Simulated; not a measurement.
# Run report: C2H4GaN, geometry relaxation

The run: geometry relaxation of C2H4GaN. Method and program: B3LYP/6-31G*, RKS.

The geometry comes from this level: PBE0-D4/def2-TZVP. Figures and captions count atoms from 1; the log counts them from 0 in places.

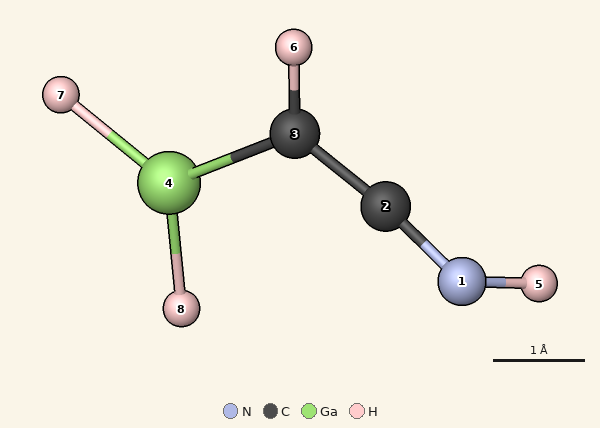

*The starting structure (ball-and-stick view, seen at a tilt; atoms are numbered from 1 in the order of the input). Sticks mark near contacts.*

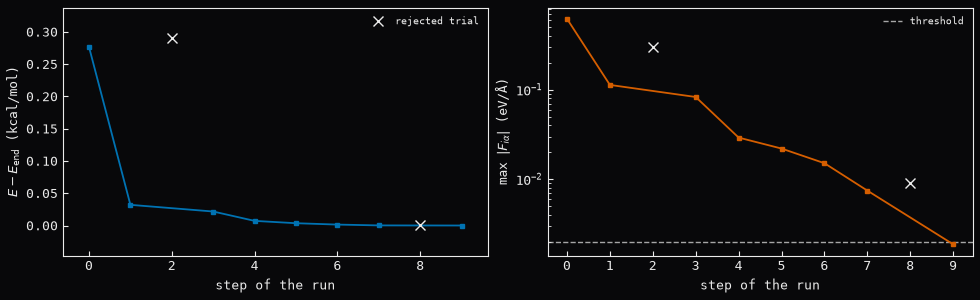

*Progress of the relaxation, step by step (the first geometry is step 0 here and step 1 in the log).*

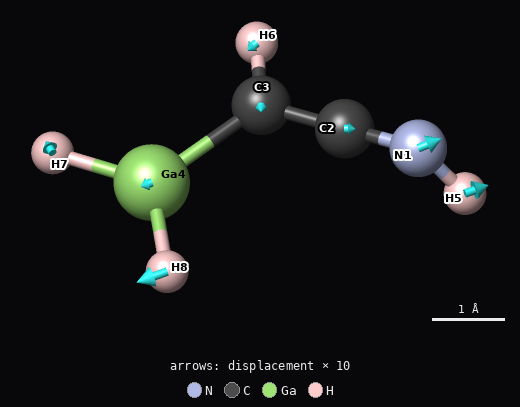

*The starting structure with the displacements as teal arrows, magnified 10 times (ball-and-stick view, seen at a tilt). The two geometries are laid on each other by the best rigid fit.*

The energy falls by 0.28 kcal/mol in 9 geometry steps. Largest force component: 0.62 eV/Å at the start, 0.0019 eV/Å at the end. The line search rejected the trial steps at points 2, 8 (counted from 0) and went back. H8 moves most after the best rigid fit: 0.046 Å. By element the largest moves are H 0.046 Å, N 0.036 Å, Ga 0.017 Å, C 0.016 Å. Distances before and after: N1–C2 1.214 → 1.225 Å, C2–C3 1.309 → 1.319 Å, C3–Ga4 1.931 → 1.940 Å, Ga4–H7 1.565 → 1.572 Å. (Atoms are counted from 1 in the order of the input.)

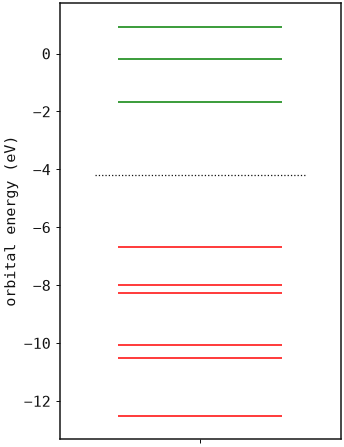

*Orbital energies near the frontier; the dotted line parts filled from empty levels, and levels within 0.02 eV of each other stand side by side.*

Highest filled −6.68 eV, lowest empty −1.68 eV, 5.00 eV apart.

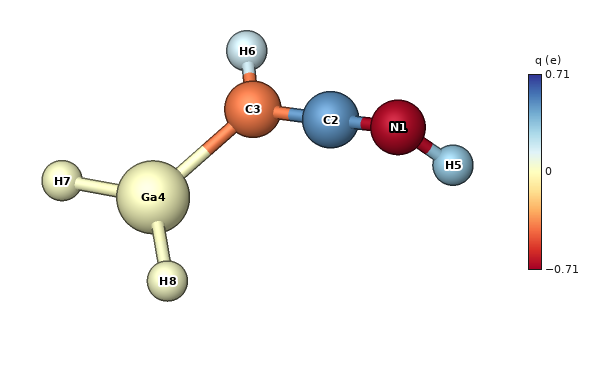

*Mulliken charges, as the colour of each atom (ball-and-stick view, seen at a tilt; atoms are numbered from 1 in the order of the input).*

By element: N −0.67, C −0.39 to +0.49, Ga +0.01 and H +0.02 to +0.34 e.

The input that produced these results follows, with the program's output.

### Input
```yaml
crystal:
  periodic: [false, false, false]
  atoms:
    - symbol: "N"
      position_ang: [0.336900, 2.061700, -0.854600]
    - symbol: C
      position_ang: [0.365600, 1.114900, -0.096000]
    - symbol: C
      position_ang: [0.472300, 0.025700, 0.622800]
    - symbol: Ga
      position_ang: [-0.381300, -1.593600, 0.007200]
    - symbol: H
      position_ang: [-0.411400, 2.740600, -0.770200]
    - symbol: H
      position_ang: [1.040500, 0.073900, 1.545200]
    - symbol: H
      position_ang: [-0.231900, -2.886400, 0.876300]
    - symbol: H
      position_ang: [-1.190600, -1.536800, -1.330700]
basis:
  gaussian:
    orbitals: "6-31G*"
hamiltonian:
  xc: {name: B3LYP}
relax:
  f_tol: 0.002
output: {orbitals: {seedname: orbitals}}
```

Launched with:
```bash
dft run job.yaml --threads 1 --pin off --max-ram 3480MiB --events-out events.jsonl --progress --plain --runs-dir runs
```

### What the program printed
```
The last accepted step is kept in runs//last_step.txt (removed where the run ends without a failure and the disk answers)
Functional definition: B3LYP
  name "B3LYP"
  parameter a0 = 0.2
  parameter ax = 0.72
  parameter ac = 0.81
  exchange = (1 - a0 - ax)*slater_x + ax*b88_x + a0*exact_x
  correlation = (1 - ac)*vwn_rpa_c + ac*lyp_c
971 factors; integrals over basis functions are off by at most 3.0e-4 eV
mean field evaluation 1: about -55993.0143 eV, gradient 5.5e1 eV
mean field evaluation 2: about -55980.6705 eV, gradient 8.5e1 eV
mean field evaluation 4: about -55999.0682 eV, gradient 1.1e1 eV
mean field evaluation 8: about -55999.3776 eV, gradient 2.0e-1 eV
mean field evaluation 16: about -55999.3777 eV, gradient 2.7e-5 eV
mean field -55999.37766151 eV, -2057.9391713189 hartree, gradient 2.7e-5 eV, S^2 0.000000; 0 other end points of the search recorded, 0 dependent functions left out
the calculation of the forces begins
reference -55999.37792327 eV, -2057.9391809385 hartree; 27, 27 occupied and 61, 61 virtual orbitals, 971 factors
relax step   1: F+E_penalty+E_count = -55999.37766151 eV  Δ(F+E_penalty+E_count) = +0.000e0 eV  max|allowed force component| = 6.228e-1 eV/Å  Δτ_max = 0.0000 Å  (26 SCF iters, accepted)
these checks for a lower state are left out or cut short: starts, cluster_reference, orbital_swaps, neighbouring_geometries, increment
971 factors; integrals over basis functions are off by at most 3.1e-4 eV
mean field -55999.38826975 eV, -2057.9395611645 hartree, gradient 1.3e-5 eV, S^2 0.000000; 0 other end points of the search recorded, 0 dependent functions left out
the calculation of the forces begins
reference -55999.38853185 eV, -2057.9395707965 hartree; 27, 27 occupied and 61, 61 virtual orbitals, 971 factors
relax step   2: F+E_penalty+E_count = -55999.38826975 eV  Δ(F+E_penalty+E_count) = -1.061e-2 eV  max|allowed force component| = 1.134e-1 eV/Å  Δτ_max = 0.0237 Å  (32 SCF iters, accepted)
these checks for a lower state are left out or cut short: starts, cluster_reference, orbital_swaps, neighbouring_geometries, increment
971 factors; integrals over basis functions are off by at most 3.1e-4 eV
mean field -55999.37703128 eV, -2057.9391481584 hartree, gradient 1.4e-5 eV, S^2 0.000000; 0 other end points of the search recorded, 0 dependent functions left out
the calculation of the forces begins
reference -55999.37729348 eV, -2057.9391577941 hartree; 27, 27 occupied and 61, 61 virtual orbitals, 971 factors
relax step   3: F+E_penalty+E_count = -55999.37703128 eV  Δ(F+E_penalty+E_count) = +1.124e-2 eV  max|allowed force component| = 3.033e-1 eV/Å  Δτ_max = 0.0760 Å  (31 SCF iters, rejected (line search))
these checks for a lower state are left out or cut short: starts, cluster_reference, orbital_swaps, neighbouring_geometries, increment
971 factors; integrals over basis functions are off by at most 3.0e-4 eV
mean field evaluation 32: about -55999.3739 eV, gradient 5.4e-3 eV
mean field -55999.38871861 eV, -2057.9395776598 hartree, gradient 1.4e-5 eV, S^2 0.000000; 0 other end points of the search recorded, 0 dependent functions left out
the calculation of the forces begins
reference -55999.38898081 eV, -2057.9395872955 hartree; 27, 27 occupied and 61, 61 virtual orbitals, 971 factors
relax step   4: F+E_penalty+E_count = -55999.38871861 eV  Δ(F+E_penalty+E_count) = -4.489e-4 eV  max|allowed force component| = 8.307e-2 eV/Å  Δτ_max = 0.0341 Å  (32 SCF iters, accepted)
these checks for a lower state are left out or cut short: starts, cluster_reference, orbital_swaps, neighbouring_geometries, increment
971 factors; integrals over basis functions are off by at most 3.0e-4 eV
mean field -55999.38934759 eV, -2057.9396007744 hartree, gradient 1.4e-5 eV, S^2 0.000000; 0 other end points of the search recorded, 0 dependent functions left out
the calculation of the forces begins
reference -55999.38960977 eV, -2057.9396104096 hartree; 27, 27 occupied and 61, 61 virtual orbitals, 971 factors
relax step   5: F+E_penalty+E_count = -55999.38934759 eV  Δ(F+E_penalty+E_count) = -6.290e-4 eV  max|allowed force component| = 2.920e-2 eV/Å  Δτ_max = 0.0124 Å  (32 SCF iters, accepted)
these checks for a lower state are left out or cut short: starts, cluster_reference, orbital_swaps, neighbouring_geometries, increment
971 factors; integrals over basis functions are off by at most 3.0e-4 eV
mean field -55999.38950457 eV, -2057.9396065434 hartree, gradient 9.6e-6 eV, S^2 0.000000; 0 other end points of the search recorded, 0 dependent functions left out
the calculation of the forces begins
reference -55999.38976681 eV, -2057.9396161806 hartree; 27, 27 occupied and 61, 61 virtual orbitals, 971 factors
relax step   6: F+E_penalty+E_count = -55999.38950457 eV  Δ(F+E_penalty+E_count) = -1.570e-4 eV  max|allowed force component| = 2.201e-2 eV/Å  Δτ_max = 0.0079 Å  (25 SCF iters, accepted)
these checks for a lower state are left out or cut short: starts, cluster_reference, orbital_swaps, neighbouring_geometries, increment
971 factors; integrals over basis functions are off by at most 3.0e-4 eV
mean field -55999.38959721 eV, -2057.9396099479 hartree, gradient 1.5e-5 eV, S^2 0.000000; 0 other end points of the search recorded, 0 dependent functions left out
the calculation of the forces begins
reference -55999.38985953 eV, -2057.9396195880 hartree; 27, 27 occupied and 61, 61 virtual orbitals, 971 factors
relax step   7: F+E_penalty+E_count = -55999.38959721 eV  Δ(F+E_penalty+E_count) = -9.264e-5 eV  max|allowed force component| = 1.509e-2 eV/Å  Δτ_max = 0.0096 Å  (25 SCF iters, accepted)
these checks for a lower state are left out or cut short: starts, cluster_reference, orbital_swaps, neighbouring_geometries, increment
971 factors; integrals over basis functions are off by at most 3.0e-4 eV
mean field -55999.38965178 eV, -2057.9396119535 hartree, gradient 8.6e-5 eV, S^2 0.000000; 0 other end points of the search recorded, 0 dependent functions left out
the calculation of the forces begins
reference -55999.38991412 eV, -2057.9396215940 hartree; 27, 27 occupied and 61, 61 virtual orbitals, 971 factors
relax step   8: F+E_penalty+E_count = -55999.38965178 eV  Δ(F+E_penalty+E_count) = -5.457e-5 eV  max|allowed force component| = 7.449e-3 eV/Å  Δτ_max = 0.0066 Å  (21 SCF iters, accepted)
these checks for a lower state are left out or cut short: starts, cluster_reference, orbital_swaps, neighbouring_geometries, increment
971 factors; integrals over basis functions are off by at most 3.0e-4 eV
mean field evaluation 64: about -55999.3896 eV, gradient 3.3e-5 eV
mean field -55999.38964732 eV, -2057.9396117895 hartree, gradient 3.3e-5 eV, S^2 0.000000; 0 other end points of the search recorded, 0 dependent functions left out
the calculation of the forces begins
reference -55999.38990966 eV, -2057.9396214302 hartree; 27, 27 occupied and 61, 61 virtual orbitals, 971 factors
relax step   9: F+E_penalty+E_count = -55999.38964732 eV  Δ(F+E_penalty+E_count) = +4.461e-6 eV  max|allowed force component| = 9.156e-3 eV/Å  Δτ_max = 0.0021 Å  (21 SCF iters, rejected (line search))
these checks for a lower state are left out or cut short: starts, cluster_reference, orbital_swaps, neighbouring_geometries, increment
971 factors; integrals over basis functions are off by at most 3.0e-4 eV
mean field -55999.38965851 eV, -2057.9396122006 hartree, gradient 2.1e-5 eV, S^2 0.000000; 0 other end points of the search recorded, 0 dependent functions left out
the calculation of the forces begins
reference -55999.38992084 eV, -2057.9396218410 hartree; 27, 27 occupied and 61, 61 virtual orbitals, 971 factors
relax step  10: F+E_penalty+E_count = -55999.38965851 eV  Δ(F+E_penalty+E_count) = -6.726e-6 eV  max|allowed force component| = 1.869e-3 eV/Å  Δτ_max = 0.0011 Å  (21 SCF iters, accepted)
971 factors; integrals over basis functions are off by at most 3.0e-4 eV
mean field -55999.38965851 eV, -2057.9396122006 hartree, gradient 2.1e-5 eV, S^2 0.000000; 1 other end points of the search recorded, 0 dependent functions left out
the calculation of the forces begins
reference -55999.38992084 eV, -2057.9396218410 hartree; 27, 27 occupied and 61, 61 virtual orbitals, 971 factors
Total energy: -55999.38992084 eV, -2057.9396218410 hartree
Atom 0 at     0.350513     2.094827    -0.854796 Å, force     0.000831     0.000077    -0.001010 eV/Å
Atom 1 at     0.366430     1.129755    -0.100896 Å, force     0.000259    -0.000289    -0.000034 eV/Å
Atom 2 at     0.466483     0.024134     0.612191 Å, force    -0.000030     0.000524    -0.001262 eV/Å
Atom 3 at    -0.385754    -1.609485     0.004118 Å, force    -0.000520     0.001869     0.001083 eV/Å
Atom 4 at    -0.403498     2.775352    -0.761110 Å, force    -0.000654    -0.001129     0.001309 eV/Å
Atom 5 at     1.031122     0.059820     1.540743 Å, force    -0.000316     0.000075     0.000292 eV/Å
Atom 6 at    -0.222297    -2.893427     0.896816 Å, force    -0.000140    -0.000808    -0.000496 eV/Å
Atom 7 at    -1.202899    -1.580975    -1.337064 Å, force     0.000570    -0.000320     0.000118 eV/Å
Dipole moment:    -0.176725     0.199896     0.211205 e Å
```

### Trajectory as extended XYZ (Å, eV, eV/Å), 10 frames, from step=1 to step=10
```
8
Properties=species:S:1:pos:R:3:forces:R:3 step=1 energy=-55999.37766
N     0.3369    2.0617   -0.8546    0.1344   0.6228  -0.6022
C     0.3656    1.1149   -0.0960   -0.0187  -0.1916   0.2063
C     0.4723    0.0257    0.6228    0.0691  -0.4188   0.3286
Ga   -0.3813   -1.5936    0.0072   -0.0210  -0.0525  -0.0045
H    -0.4114    2.7406   -0.7702   -0.1696   0.1710   0.0000
H     1.0405    0.0739    1.5452    0.0440  -0.0414   0.0911
H    -0.2319   -2.8864    0.8763    0.0106  -0.0842   0.0577
H    -1.1906   -1.5368   -1.3307   -0.0488  -0.0053  -0.0770
8
Properties=species:S:1:pos:R:3:forces:R:3 step=2 energy=-55999.38827
N     0.3451    2.0838   -0.8518    0.0543   0.0061  -0.1134
C     0.3700    1.1243   -0.0936   -0.0423   0.0331   0.0108
C     0.4737    0.0235    0.6240    0.0493  -0.0309   0.0346
Ga   -0.3835   -1.6003    0.0083   -0.0062  -0.0391  -0.0241
H    -0.4201    2.7518   -0.7835   -0.0342   0.0508   0.0494
H     1.0435    0.0620    1.5482   -0.0094  -0.0044   0.0379
H    -0.2321   -2.8968    0.8821    0.0019  -0.0106   0.0174
H    -1.1966   -1.5484   -1.3336   -0.0134  -0.0050  -0.0126
8
Properties=species:S:1:pos:R:3:forces:R:3 step=3 energy=-55999.37703 accepted=F
N     0.3270    2.0761   -0.8824    0.0051   0.0924   0.2735
C     0.3643    1.1188   -0.1152   -0.0285   0.0865  -0.0295
C     0.4808    0.0189    0.6095   -0.1322   0.1479  -0.0262
Ga   -0.3764   -1.6144    0.0073   -0.0594  -0.0050   0.0093
H    -0.3854    2.8009   -0.7370    0.0844  -0.3033  -0.1103
H     1.0141    0.0761    1.5569    0.0933  -0.0252  -0.1142
H    -0.2242   -2.9066    0.8926    0.0135   0.0215  -0.0116
H    -1.2000   -1.5699   -1.3316    0.0238  -0.0146   0.0089
8
Properties=species:S:1:pos:R:3:forces:R:3 step=4 energy=-55999.38872
N     0.3391    2.0824   -0.8644    0.0197   0.0037   0.0578
C     0.3659    1.1239   -0.1016   -0.0280   0.0405  -0.0013
C     0.4719    0.0230    0.6200   -0.0182   0.0558  -0.0315
Ga   -0.3822   -1.6072    0.0080   -0.0222  -0.0124  -0.0048
H    -0.4046    2.7753   -0.7642    0.0212  -0.0831  -0.0067
H     1.0356    0.0656    1.5488    0.0177  -0.0058  -0.0176
H    -0.2286   -2.9013    0.8883    0.0060   0.0087   0.0003
H    -1.1971   -1.5616   -1.3348    0.0036  -0.0075   0.0038
8
Properties=species:S:1:pos:R:3:forces:R:3 step=5 energy=-55999.38935
N     0.3432    2.0851   -0.8586    0.0206   0.0010  -0.0066
C     0.3677    1.1253   -0.0984   -0.0276   0.0204   0.0103
C     0.4721    0.0236    0.6209    0.0030   0.0235  -0.0192
Ga   -0.3834   -1.6054    0.0073   -0.0077  -0.0106  -0.0065
H    -0.4106    2.7670   -0.7712    0.0073  -0.0292   0.0158
H     1.0384    0.0634    1.5479    0.0019  -0.0037   0.0013
H    -0.2291   -2.8992    0.8873    0.0031   0.0039   0.0038
H    -1.1982   -1.5599   -1.3351   -0.0006  -0.0052   0.0011
8
Properties=species:S:1:pos:R:3:forces:R:3 step=6 energy=-55999.38950
N     0.3456    2.0881   -0.8574    0.0126   0.0026  -0.0054
C     0.3673    1.1271   -0.0986   -0.0183   0.0132   0.0069
C     0.4703    0.0242    0.6189   -0.0015   0.0116  -0.0182
Ga   -0.3844   -1.6062    0.0062   -0.0024  -0.0089  -0.0006
H    -0.4082    2.7698   -0.7688    0.0067  -0.0220   0.0124
H     1.0366    0.0622    1.5461    0.0003  -0.0019   0.0016
H    -0.2268   -2.8977    0.8895    0.0021   0.0060   0.0016
H    -1.2003   -1.5675   -1.3358    0.0006  -0.0006   0.0018
8
Properties=species:S:1:pos:R:3:forces:R:3 step=7 energy=-55999.38960
N     0.3497    2.0944   -0.8554    0.0025  -0.0104   0.0019
C     0.3662    1.1298   -0.1008   -0.0070   0.0028  -0.0015
C     0.4664    0.0247    0.6134    0.0042  -0.0027  -0.0009
Ga   -0.3851   -1.6103    0.0067   -0.0007   0.0151  -0.0108
H    -0.4042    2.7754   -0.7637    0.0024  -0.0065   0.0064
H     1.0324    0.0611    1.5410   -0.0014   0.0032   0.0017
H    -0.2243   -2.8981    0.8938    0.0039   0.0021   0.0067
H    -1.2010   -1.5770   -1.3350   -0.0039  -0.0037  -0.0036
8
Properties=species:S:1:pos:R:3:forces:R:3 step=8 energy=-55999.38965
N     0.3508    2.0949   -0.8545    0.0005  -0.0011  -0.0004
C     0.3663    1.1298   -0.1007    0.0000   0.0023  -0.0020
C     0.4662    0.0240    0.6122   -0.0009  -0.0010  -0.0029
Ga   -0.3857   -1.6099    0.0037   -0.0001   0.0074   0.0039
H    -0.4031    2.7758   -0.7616    0.0001  -0.0031   0.0025
H     1.0307    0.0596    1.5409   -0.0008  -0.0004   0.0000
H    -0.2213   -2.8932    0.8970   -0.0005  -0.0027  -0.0015
H    -1.2037   -1.5810   -1.3370    0.0017  -0.0013   0.0004
8
Properties=species:S:1:pos:R:3:forces:R:3 step=9 energy=-55999.38965 accepted=F
N     0.3507    2.0949   -0.8548    0.0016  -0.0003  -0.0015
C     0.3665    1.1298   -0.1009   -0.0003   0.0018  -0.0010
C     0.4667    0.0241    0.6121   -0.0055   0.0002   0.0014
Ga   -0.3872   -1.6091    0.0049    0.0092  -0.0005  -0.0038
H    -0.4030    2.7758   -0.7612   -0.0006  -0.0020   0.0020
H     1.0307    0.0600    1.5410    0.0008  -0.0007  -0.0008
H    -0.2212   -2.8937    0.8961   -0.0032   0.0000   0.0019
H    -1.2030   -1.5817   -1.3371   -0.0020   0.0015   0.0019
8
Properties=species:S:1:pos:R:3:forces:R:3 step=10 energy=-55999.38966
N     0.3505    2.0948   -0.8548    0.0008   0.0001  -0.0010
C     0.3664    1.1298   -0.1009    0.0003  -0.0003   0.0000
C     0.4665    0.0241    0.6122    0.0000   0.0005  -0.0013
Ga   -0.3858   -1.6095    0.0041   -0.0005   0.0019   0.0011
H    -0.4035    2.7754   -0.7611   -0.0007  -0.0011   0.0013
H     1.0311    0.0598    1.5407   -0.0003   0.0001   0.0003
H    -0.2223   -2.8934    0.8968   -0.0001  -0.0008  -0.0005
H    -1.2029   -1.5810   -1.3371    0.0006  -0.0003   0.0001
```

### Key numbers

```tsv
quantity	value
outcome	converged
total energy	−2057.939622 hartree
basis functions	88
largest force	0.002 eV/Å
SCF solution under orbital rotations	stable
HOMO	−6.68 eV
LUMO	−1.68 eV
dipole moment	1.63 D
hardware	1 thread of Arm Neoverse N1, 112 GiB of memory available, shared host
wall time	80 s
peak memory	0.18 GiB
```
